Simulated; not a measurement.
# YbAg (CsCl type): zero-pressure volume and bulk modulus with PBEsol

Aim: take the cell of YbAg (CsCl type) to zero pressure with PBEsol, then fit an equation of state.

Program: an electronic-structure code. Level of theory: DFT PBEsol, scalar-relativistic, plane waves, PAW. These are calculated values, not measurements.

## 1. The structure to begin with

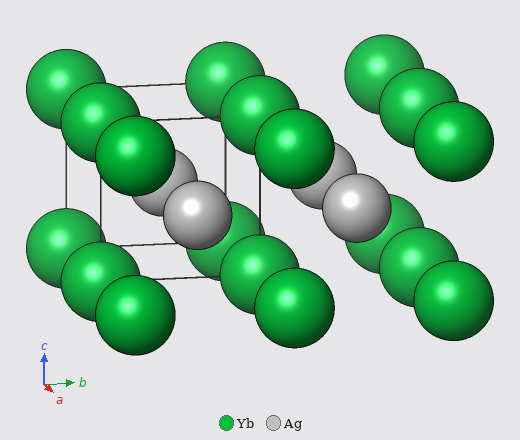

The starting structure, seen slightly off an axis (ytterbium green, silver light grey). 2×2×1 cells are drawn. Atoms on the faces are drawn again on the opposite ones.

Structure file:

```xyz
2
Lattice="3.6787 0.0000 0.0000 0.0000 3.6787 0.0000 0.0000 0.0000 3.6787" Properties=species:S:1:pos:R:3 pbc="T T T"
Yb    0.0000    0.0000    0.0000
Ag    1.8393    1.8393    1.8393
```

At PBE, an earlier run found -0.24 GPa for this cell of 24.892 Å³/atom (8×8×8 mesh), metallic.

## 2. At the given cell

File input.yaml:

```yaml
crystal:
  lattice:
    - [3.6786991306, 0.0, 0.0]
    - [0.0, 3.6786991306, 0.0]
    - [0.0, 0.0, 3.6786991306]
  atoms:
    - { symbol: Yb, position: [0.0, 0.0, 0.0] }
    - { symbol: Ag, position: [0.5, 0.5, 0.5] }
basis:
  ecutwfc: 420
  ecutrho_ratio: 4
kpoints:
  mp_grid: { grid: [8, 8, 8] }
hamiltonian:
  xc: pbesol
scf:
  occupations: { method: gaussian, width: 0.05 }
output:
  forces: true
  stress: true
  eigenvalues: true
```

The run is started by

```
> dft run input.yaml --threads 4 --pin off --max-ram 6144MiB --backend cpu --events-out ev --progress --plain --runs-dir out
```

Standard output, shortened:

```text
Warning: RAYON_NUM_THREADS=4 ignored (pool sized by the plan → 4); use --threads N
[...]
Pseudopotentials: kind: paw
Pseudopotential: Yb, paw, valence charge 24, recommended cutoff 420 eV (normal), Yb.paw
Pseudopotential: Ag, paw, valence charge 19, recommended cutoff 420 eV (normal), Ag.paw
Functional definition: PBEsol
[...]
Crystal: 2 atoms, lattice volume = 49.783 Å³
Basis set: ecut = 420 eV, 949 PW (Γ), exchange–correlation on 50×50×50 points (8 copies of the dense FFT grid, shifted against one another)
Bands: 26, of which v1, the nominal top of the filled ones, is band 22 counted from 1 (21 counted from 0)
Symmetry: 48 space group operations
Space group: Pm-3m (ITA 221), of the structure as read, at distance tolerance 3.7e-5 Å
k-points: 35 of 512
[...]
SCF iter   1: F=—  HF=-21199.355478 eV  |F-HF|=—  |Δ(HF+E_count)|=         —  Δρ=9.77e-3  dr2=5.05e-2  ethr=1.77e-3  ⟨swp⟩=5.2  Hψ=4093  notcnv=0
[...]
SCF iter   8: F=-21199.345552 eV  HF=-21199.345552 eV  |F-HF|=9.99e-9  |Δ(HF+E_count)|=   4.08e-8  Δρ=3.66e-6  dr2=7.34e-9  ethr=2.33e-10  ⟨swp⟩=7.9  Hψ=4604  notcnv=0
[...]
SCF converged after 8 iterations
Free energy (F): -21199.345552 eV
[...]
E sigma→0 (E₀):  -21199.343021 eV
Entropy (-TS):   -0.005061 eV (-2.530 meV/atom)
Fermi energy:    13.445137 eV
[...]
--- Forces (eV/Å), atoms counted from 1 ---
  atom   1  Yb    -0.00000000     0.00000000    -0.00000000
  atom   2  Ag    -0.00000000     0.00000000     0.00000000
[...]
--- Stress (GPa, compression-positive) ---
       -3.597708       0.000000       0.000000
        0.000000      -3.597708       0.000000
        0.000000       0.000000      -3.597708
  P = ⅓ Tr σ = -3.5977 GPa (-35.977 kbar)
--- Band table (eV; the first three rows and the last of 35) ---
  k-point 0: bands = ["-78.6878", "-42.1693", "-42.1693", "-42.1693", "-37.9546", "-10.2206", "-10.2206", "-10.2206", "7.2319", "8.3779", "8.3779", "9.0499", "9.0499", "9.0499", "13.1819", "13.1819", "13.1819", "13.1927", "13.1927", "13.1927", "13.2235", "15.3064", "15.3064", "19.4204", [...]
[...]
```

It took 1.1 s on 4 threads of Arm Neoverse V1, shared host; peak memory 0.36 GiB.

In short: volume 24.892 Å³/atom, pressure -3.60 GPa, no gap.

## 3. Stepping to 24.295 Å³/atom

Changes to input.yaml since step 2:

```diff
@@ -2,5 +2,5 @@
   lattice:
-    - [3.6786991306, 0.0, 0.0]
-    - [0.0, 3.6786991306, 0.0]
-    - [0.0, 0.0, 3.6786991306]
+    - [3.6490499515, 0.0, 0.0]
+    - [0.0, 3.6490499515, 0.0]
+    - [0.0, 0.0, 3.6490499515]
   atoms:
```

The run is started by

```
> dft run input.yaml --threads 4 --pin off --max-ram 6144MiB --backend cpu --events-out ev --progress --plain --runs-dir out
```

Standard output, shortened:

```text
Warning: RAYON_NUM_THREADS=4 ignored (pool sized by the plan → 4); use --threads N
[...]
Pseudopotentials: kind: paw
Pseudopotential: Yb, paw, valence charge 24, recommended cutoff 420 eV (normal), Yb.paw
Pseudopotential: Ag, paw, valence charge 19, recommended cutoff 420 eV (normal), Ag.paw
Functional definition: PBEsol
[...]
Crystal: 2 atoms, lattice volume = 48.589 Å³
Basis set: ecut = 420 eV, 949 PW (Γ), exchange–correlation on 50×50×50 points (8 copies of the dense FFT grid, shifted against one another)
Bands: 26, of which v1, the nominal top of the filled ones, is band 22 counted from 1 (21 counted from 0)
Symmetry: 48 space group operations
Space group: Pm-3m (ITA 221), of the structure as read, at distance tolerance 3.6e-5 Å
k-points: 35 of 512
[...]
SCF iter   1: F=—  HF=-21199.378526 eV  |F-HF|=—  |Δ(HF+E_count)|=         —  Δρ=9.66e-3  dr2=4.82e-2  ethr=1.77e-3  ⟨swp⟩=5.2  Hψ=4110  notcnv=0
[...]
SCF iter   8: F=-21199.368838 eV  HF=-21199.368839 eV  |F-HF|=1.29e-8  |Δ(HF+E_count)|=   2.62e-8  Δρ=3.64e-6  dr2=7.20e-9  ethr=2.33e-10  ⟨swp⟩=8.2  Hψ=4636  notcnv=0
[...]
SCF converged after 8 iterations
Free energy (F): -21199.368838 eV
[...]
E sigma→0 (E₀):  -21199.366282 eV
Entropy (-TS):   -0.005113 eV (-2.557 meV/atom)
Fermi energy:    13.854213 eV
[...]
--- Forces (eV/Å), atoms counted from 1 ---
  atom   1  Yb    -0.00000000     0.00000000    -0.00000000
  atom   2  Ag     0.00000000    -0.00000000    -0.00000000
[...]
--- Stress (GPa, compression-positive) ---
       -2.628128      -0.000000       0.000000
       -0.000000      -2.628128       0.000000
        0.000000       0.000000      -2.628128
  P = ⅓ Tr σ = -2.6281 GPa (-26.281 kbar)
--- Band table (eV; the first three rows and the last of 35) ---
  k-point 0: bands = ["-78.3378", "-41.8184", "-41.8184", "-41.8184", "-37.5357", "-9.7949", "-9.7949", "-9.7949", "7.5362", "8.6942", "8.6942", "9.4030", "9.4030", "9.4030", "13.5775", "13.5775", "13.5775", "13.5893", "13.5893", "13.5893", "13.6213", "15.7113", "15.7113", "19.9417", [...]
[...]
```

It took 1.1 s on 4 threads of Arm Neoverse V1, shared host; peak memory 0.36 GiB.

Read off: volume 24.295 Å³/atom, pressure -2.63 GPa, a metal on this mesh.

## 4. Stepping to 22.996 Å³/atom

Changes to input.yaml since step 3:

```diff
@@ -2,5 +2,5 @@
   lattice:
-    - [3.6490499515, 0.0, 0.0]
-    - [0.0, 3.6490499515, 0.0]
-    - [0.0, 0.0, 3.6490499515]
+    - [3.5828222228, 0.0, 0.0]
+    - [0.0, 3.5828222228, 0.0]
+    - [0.0, 0.0, 3.5828222228]
   atoms:
```

The run is started by

```
> dft run input.yaml --threads 4 --pin off --max-ram 6144MiB --backend cpu --events-out ev --progress --plain --runs-dir out
```

Standard output, shortened:

```text
Warning: RAYON_NUM_THREADS=4 ignored (pool sized by the plan → 4); use --threads N
[...]
Pseudopotentials: kind: paw
Pseudopotential: Yb, paw, valence charge 24, recommended cutoff 420 eV (normal), Yb.paw
Pseudopotential: Ag, paw, valence charge 19, recommended cutoff 420 eV (normal), Ag.paw
Functional definition: PBEsol
[...]
Crystal: 2 atoms, lattice volume = 45.991 Å³
Basis set: ecut = 420 eV, 895 PW (Γ), exchange–correlation on 48×48×48 points (8 copies of the dense FFT grid, shifted against one another)
Bands: 26, of which v1, the nominal top of the filled ones, is band 22 counted from 1 (21 counted from 0)
Symmetry: 48 space group operations
Space group: Pm-3m (ITA 221), of the structure as read, at distance tolerance 3.6e-5 Å
k-points: 35 of 512
[...]
SCF iter   1: F=—  HF=-21199.399471 eV  |F-HF|=—  |Δ(HF+E_count)|=         —  Δρ=8.86e-3  dr2=3.93e-2  ethr=1.77e-3  ⟨swp⟩=5.4  Hψ=4277  notcnv=0
[...]
SCF iter   8: F=-21199.391383 eV  HF=-21199.391383 eV  |F-HF|=1.13e-8  |Δ(HF+E_count)|=   1.06e-7  Δρ=4.22e-6  dr2=9.13e-9  ethr=2.33e-10  ⟨swp⟩=4.4  Hψ=4370  notcnv=0
[...]
SCF converged after 8 iterations
Free energy (F): -21199.391383 eV
[...]
E sigma→0 (E₀):  -21199.388487 eV
Entropy (-TS):   -0.005792 eV (-2.896 meV/atom)
Fermi energy:    14.814006 eV
[...]
--- Forces (eV/Å), atoms counted from 1 ---
  atom   1  Yb    -0.00000000    -0.00000000     0.00000000
  atom   2  Ag     0.00000000    -0.00000000     0.00000000
[...]
--- Stress (GPa, compression-positive) ---
       -0.039623       0.000000       0.000000
        0.000000      -0.039623       0.000000
        0.000000       0.000000      -0.039623
  P = ⅓ Tr σ = -0.0396 GPa (-0.396 kbar)
--- Band table (eV; the first three rows and the last of 35) ---
  k-point 0: bands = ["-77.5139", "-40.9929", "-40.9929", "-40.9929", "-36.5548", "-8.7972", "-8.7972", "-8.7972", "8.2592", "9.4344", "9.4344", "10.2328", "10.2328", "10.2328", "14.5040", "14.5040", "14.5040", "14.5180", "14.5180", "14.5180", "14.5534", "16.6645", "16.6645", "21.1714", [...]
[...]
```

Run time: 1 s. Hardware: 4 threads of Arm Neoverse V1, shared host; peak memory 0.35 GiB.

Result: volume 22.996 Å³/atom, pressure -0.04 GPa, a metal on this mesh.

## 5. Volume × 0.98 of the new zero

Changes to input.yaml since step 4:

```diff
@@ -2,5 +2,5 @@
   lattice:
-    - [3.5828222228, 0.0, 0.0]
-    - [0.0, 3.5828222228, 0.0]
-    - [0.0, 0.0, 3.5828222228]
+    - [3.5587757115, 0.0, 0.0]
+    - [0.0, 3.5587757115, 0.0]
+    - [0.0, 0.0, 3.5587757115]
   atoms:
```

The run is started by

```
> dft run input.yaml --threads 4 --pin off --max-ram 6144MiB --backend cpu --events-out ev --progress --plain --runs-dir out
```

Standard output, shortened:

```text
Warning: RAYON_NUM_THREADS=4 ignored (pool sized by the plan → 4); use --threads N
[...]
Pseudopotentials: kind: paw
Pseudopotential: Yb, paw, valence charge 24, recommended cutoff 420 eV (normal), Yb.paw
Pseudopotential: Ag, paw, valence charge 19, recommended cutoff 420 eV (normal), Ag.paw
Functional definition: PBEsol
[...]
Crystal: 2 atoms, lattice volume = 45.071 Å³
Basis set: ecut = 420 eV, 895 PW (Γ), exchange–correlation on 48×48×48 points (8 copies of the dense FFT grid, shifted against one another)
Bands: 26, of which v1, the nominal top of the filled ones, is band 22 counted from 1 (21 counted from 0)
Symmetry: 48 space group operations
Space group: Pm-3m (ITA 221), of the structure as read, at distance tolerance 3.6e-5 Å
k-points: 35 of 512
[...]
SCF iter   1: F=—  HF=-21199.396685 eV  |F-HF|=—  |Δ(HF+E_count)|=         —  Δρ=8.60e-3  dr2=3.66e-2  ethr=1.77e-3  ⟨swp⟩=5.4  Hψ=4181  notcnv=0
[...]
SCF iter   8: F=-21199.388460 eV  HF=-21199.388460 eV  |F-HF|=1.60e-8  |Δ(HF+E_count)|=   5.98e-8  Δρ=3.82e-6  dr2=8.00e-9  ethr=2.33e-10  ⟨swp⟩=4.2  Hψ=4196  notcnv=0
[...]
SCF converged after 8 iterations
Free energy (F): -21199.388460 eV
[...]
E sigma→0 (E₀):  -21199.385647 eV
Entropy (-TS):   -0.005624 eV (-2.812 meV/atom)
Fermi energy:    15.181334 eV
[...]
--- Forces (eV/Å), atoms counted from 1 ---
  atom   1  Yb     0.00000000     0.00000000     0.00000000
  atom   2  Ag     0.00000000    -0.00000000    -0.00000000
[...]
--- Stress (GPa, compression-positive) ---
        1.080491      -0.000000       0.000000
       -0.000000       1.080491       0.000000
        0.000000       0.000000       1.080491
  P = ⅓ Tr σ = 1.0805 GPa (10.805 kbar)
--- Band table (eV; the first three rows and the last of 35) ---
  k-point 0: bands = ["-77.1997", "-40.6782", "-40.6782", "-40.6782", "-36.1806", "-8.4168", "-8.4168", "-8.4168", "8.5373", "9.7151", "9.7151", "10.5488", "10.5488", "10.5488", "14.8586", "14.8586", "14.8586", "14.8734", "14.8734", "14.8734", "14.9104", "17.0284", "17.0284", "21.6416", [...]
[...]
```

It took 1 s on 4 threads of Arm Neoverse V1, shared host; peak memory 0.36 GiB.

Result: volume 22.536 Å³/atom, pressure 1.08 GPa, no gap.

## 6. Volume × 1.02 of the new zero

Changes to input.yaml since step 5:

```diff
@@ -2,5 +2,5 @@
   lattice:
-    - [3.5587757115, 0.0, 0.0]
-    - [0.0, 3.5587757115, 0.0]
-    - [0.0, 0.0, 3.5587757115]
+    - [3.6065502138, 0.0, 0.0]
+    - [0.0, 3.6065502138, 0.0]
+    - [0.0, 0.0, 3.6065502138]
   atoms:
```

The run is started by

```
> dft run input.yaml --threads 4 --pin off --max-ram 6144MiB --backend cpu --events-out ev --progress --plain --runs-dir out
```

Standard output, shortened:

```text
Warning: RAYON_NUM_THREADS=4 ignored (pool sized by the plan → 4); use --threads N
[...]
Pseudopotentials: kind: paw
Pseudopotential: Yb, paw, valence charge 24, recommended cutoff 420 eV (normal), Yb.paw
Pseudopotential: Ag, paw, valence charge 19, recommended cutoff 420 eV (normal), Ag.paw
Functional definition: PBEsol
[...]
Crystal: 2 atoms, lattice volume = 46.911 Å³
Basis set: ecut = 420 eV, 925 PW (Γ), exchange–correlation on 50×50×50 points (8 copies of the dense FFT grid, shifted against one another)
Bands: 26, of which v1, the nominal top of the filled ones, is band 22 counted from 1 (21 counted from 0)
Symmetry: 48 space group operations
Space group: Pm-3m (ITA 221), of the structure as read, at distance tolerance 3.6e-5 Å
k-points: 35 of 512
[...]
SCF iter   1: F=—  HF=-21199.397019 eV  |F-HF|=—  |Δ(HF+E_count)|=         —  Δρ=9.24e-3  dr2=4.30e-2  ethr=1.77e-3  ⟨swp⟩=5.4  Hψ=4217  notcnv=0
[...]
SCF iter   8: F=-21199.388243 eV  HF=-21199.388243 eV  |F-HF|=1.49e-8  |Δ(HF+E_count)|=   6.39e-8  Δρ=3.92e-6  dr2=8.66e-9  ethr=2.33e-10  ⟨swp⟩=8.6  Hψ=4801  notcnv=0
[...]
SCF converged after 8 iterations
Free energy (F): -21199.388243 eV
[...]
E sigma→0 (E₀):  -21199.385456 eV
Entropy (-TS):   -0.005573 eV (-2.787 meV/atom)
Fermi energy:    14.462607 eV
[...]
--- Forces (eV/Å), atoms counted from 1 ---
  atom   1  Yb    -0.00000000     0.00000000    -0.00000000
  atom   2  Ag     0.00000000    -0.00000000     0.00000000
[...]
--- Stress (GPa, compression-positive) ---
       -1.034543      -0.000000       0.000000
       -0.000000      -1.034543       0.000000
        0.000000       0.000000      -1.034543
  P = ⅓ Tr σ = -1.0345 GPa (-10.345 kbar)
--- Band table (eV; the first three rows and the last of 35) ---
  k-point 0: bands = ["-77.8159", "-41.2955", "-41.2955", "-41.2955", "-36.9139", "-9.1625", "-9.1625", "-9.1625", "7.9930", "9.1637", "9.1637", "9.9288", "9.9288", "9.9288", "14.1648", "14.1648", "14.1648", "14.1779", "14.1779", "14.1779", "14.2120", "16.3149", "16.3149", "20.7200", [...]
[...]
```

Run time: 1.1 s. Hardware: 4 threads of Arm Neoverse V1, shared host; peak memory 0.36 GiB.

In short: volume 23.456 Å³/atom, pressure -1.03 GPa, no gap.

## 7. Volume × 0.96 of the new zero

Changes to input.yaml since step 6:

```diff
@@ -2,5 +2,5 @@
   lattice:
-    - [3.6065502138, 0.0, 0.0]
-    - [0.0, 3.6065502138, 0.0]
-    - [0.0, 0.0, 3.6065502138]
+    - [3.5343997704, 0.0, 0.0]
+    - [0.0, 3.5343997704, 0.0]
+    - [0.0, 0.0, 3.5343997704]
   atoms:
```

The run is started by

```
> dft run input.yaml --threads 4 --pin off --max-ram 6144MiB --backend cpu --events-out ev --progress --plain --runs-dir out
```

Standard output, shortened:

```text
Warning: RAYON_NUM_THREADS=4 ignored (pool sized by the plan → 4); use --threads N
[...]
Pseudopotentials: kind: paw
Pseudopotential: Yb, paw, valence charge 24, recommended cutoff 420 eV (normal), Yb.paw
Pseudopotential: Ag, paw, valence charge 19, recommended cutoff 420 eV (normal), Ag.paw
Functional definition: PBEsol
[...]
Crystal: 2 atoms, lattice volume = 44.152 Å³
Basis set: ecut = 420 eV, 847 PW (Γ), exchange–correlation on 48×48×48 points (8 copies of the dense FFT grid, shifted against one another)
Bands: 26, of which v1, the nominal top of the filled ones, is band 22 counted from 1 (21 counted from 0)
Symmetry: 48 space group operations
Space group: Pm-3m (ITA 221), of the structure as read, at distance tolerance 3.5e-5 Å
k-points: 35 of 512
[...]
SCF iter   1: F=—  HF=-21199.386312 eV  |F-HF|=—  |Δ(HF+E_count)|=         —  Δρ=8.45e-3  dr2=3.47e-2  ethr=1.77e-3  ⟨swp⟩=5.4  Hψ=4363  notcnv=0
[...]
SCF iter   8: F=-21199.378640 eV  HF=-21199.378640 eV  |F-HF|=1.19e-8  |Δ(HF+E_count)|=   6.92e-8  Δρ=3.73e-6  dr2=7.32e-9  ethr=2.33e-10  ⟨swp⟩=4.3  Hψ=4229  notcnv=0
[...]
SCF converged after 8 iterations
Free energy (F): -21199.378640 eV
[...]
E sigma→0 (E₀):  -21199.376027 eV
Entropy (-TS):   -0.005227 eV (-2.613 meV/atom)
Fermi energy:    15.566998 eV
[...]
--- Forces (eV/Å), atoms counted from 1 ---
  atom   1  Yb    -0.00000000     0.00000000     0.00000000
  atom   2  Ag     0.00000000    -0.00000000    -0.00000000
[...]
--- Stress (GPa, compression-positive) ---
        2.368684       0.000000       0.000000
        0.000000       2.368684       0.000000
        0.000000       0.000000       2.368684
  P = ⅓ Tr σ = 2.3687 GPa (23.687 kbar)
--- Band table (eV; the first three rows and the last of 35) ---
  k-point 0: bands = ["-76.8721", "-40.3501", "-40.3501", "-40.3501", "-35.7903", "-8.0204", "-8.0204", "-8.0204", "8.8283", "10.0067", "10.0067", "10.8779", "10.8779", "10.8779", "15.2301", "15.2301", "15.2301", "15.2458", "15.2458", "15.2458", "15.2842", "17.4074", "17.4074", "22.1246", [...]
[...]
```

Run time: 0.99 s. Hardware: 4 threads of Arm Neoverse V1, shared host; peak memory 0.35 GiB.

Read off: volume 22.076 Å³/atom, pressure 2.37 GPa, metallic.

## 8. Volume × 1.04 of the new zero

Changes to input.yaml since step 7:

```diff
@@ -2,5 +2,5 @@
   lattice:
-    - [3.5343997704, 0.0, 0.0]
-    - [0.0, 3.5343997704, 0.0]
-    - [0.0, 0.0, 3.5343997704]
+    - [3.6299700272, 0.0, 0.0]
+    - [0.0, 3.6299700272, 0.0]
+    - [0.0, 0.0, 3.6299700272]
   atoms:
```

The run is started by

```
> dft run input.yaml --threads 4 --pin off --max-ram 6144MiB --backend cpu --events-out ev --progress --plain --runs-dir out
```

Standard output, shortened:

```text
Warning: RAYON_NUM_THREADS=4 ignored (pool sized by the plan → 4); use --threads N
[...]
Pseudopotentials: kind: paw
Pseudopotential: Yb, paw, valence charge 24, recommended cutoff 420 eV (normal), Yb.paw
Pseudopotential: Ag, paw, valence charge 19, recommended cutoff 420 eV (normal), Ag.paw
Functional definition: PBEsol
[...]
Crystal: 2 atoms, lattice volume = 47.831 Å³
Basis set: ecut = 420 eV, 925 PW (Γ), exchange–correlation on 50×50×50 points (8 copies of the dense FFT grid, shifted against one another)
Bands: 26, of which v1, the nominal top of the filled ones, is band 22 counted from 1 (21 counted from 0)
Symmetry: 48 space group operations
Space group: Pm-3m (ITA 221), of the structure as read, at distance tolerance 3.6e-5 Å
k-points: 35 of 512
[...]
SCF iter   1: F=—  HF=-21199.388678 eV  |F-HF|=—  |Δ(HF+E_count)|=         —  Δρ=9.52e-3  dr2=4.62e-2  ethr=1.77e-3  ⟨swp⟩=5.4  Hψ=4252  notcnv=0
[...]
SCF iter   8: F=-21199.379668 eV  HF=-21199.379668 eV  |F-HF|=4.21e-9  |Δ(HF+E_count)|=   2.04e-8  Δρ=2.07e-6  dr2=2.20e-9  ethr=2.33e-10  ⟨swp⟩=5.0  Hψ=3681  notcnv=0
[...]
SCF converged after 8 iterations
Free energy (F): -21199.379668 eV
[...]
E sigma→0 (E₀):  -21199.377040 eV
Entropy (-TS):   -0.005256 eV (-2.628 meV/atom)
Fermi energy:    14.124286 eV
[...]
--- Forces (eV/Å), atoms counted from 1 ---
  atom   1  Yb    -0.00000000    -0.00000000     0.00000000
  atom   2  Ag     0.00000000     0.00000000     0.00000000
[...]
--- Stress (GPa, compression-positive) ---
       -1.940658      -0.000000       0.000000
       -0.000000      -1.940658       0.000000
        0.000000       0.000000      -1.940658
  P = ⅓ Tr σ = -1.9407 GPa (-19.407 kbar)
--- Band table (eV; the first three rows and the last of 35) ---
  k-point 0: bands = ["-78.1065", "-41.5866", "-41.5866", "-41.5866", "-37.2597", "-9.5142", "-9.5142", "-9.5142", "7.7382", "8.9026", "8.9026", "9.6361", "9.6361", "9.6361", "13.8383", "13.8383", "13.8383", "13.8507", "13.8507", "13.8507", "13.8836", "15.9789", "15.9789", "20.2865", [...]
[...]
```

It took 1.1 s on 4 threads of Arm Neoverse V1, shared host; peak memory 0.36 GiB.

In short: volume 23.915 Å³/atom, pressure -1.94 GPa, metallic.

## 9. Energy and pressure against volume

Energies have the smearing extrapolated to zero and count from the lowest point.

| volume (Å³/atom) | energy (meV/atom) | pressure (GPa) |
| --- | --- | --- |
| 22.076 | 6.23 | 2.37 |
| 22.536 | 1.42 | 1.08 |
| 22.996 | 0.00 | -0.04 |
| 23.456 | 1.52 | -1.03 |
| 23.915 | 5.72 | -1.94 |

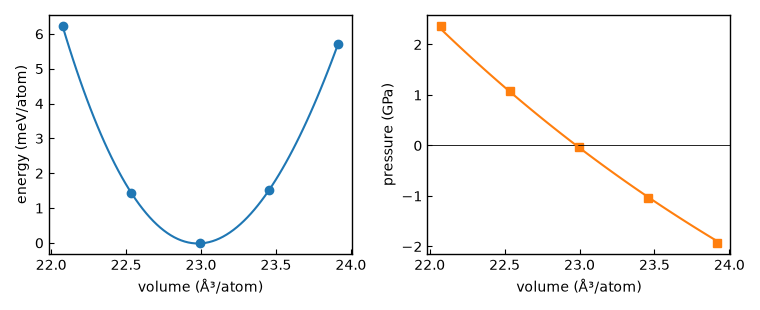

Energy and pressure against volume; lines are the Birch–Murnaghan fit to the energies.

## 10. Outcome

| quantity | value |
| --- | --- |
| V0 | 22.979 Å³/atom |
| B0 | 52 GPa |
| gap on the mesh | none (metal) |
| time in all | 7.3 s |

What this shows: PBEsol puts the minimum at 22.98 Å³/atom, -7.7 % from the cell given, which stood at -0.2 GPa under PBE, with a bulk modulus of 52 GPa. The PAW datasets were made for PBE. Spin polarisation wasn't allowed in this run. No U acts on the 4f shell, so its levels can lie too near the Fermi level. Spin–orbit coupling is left out, though the cell holds Yb; it splits the 4f levels.
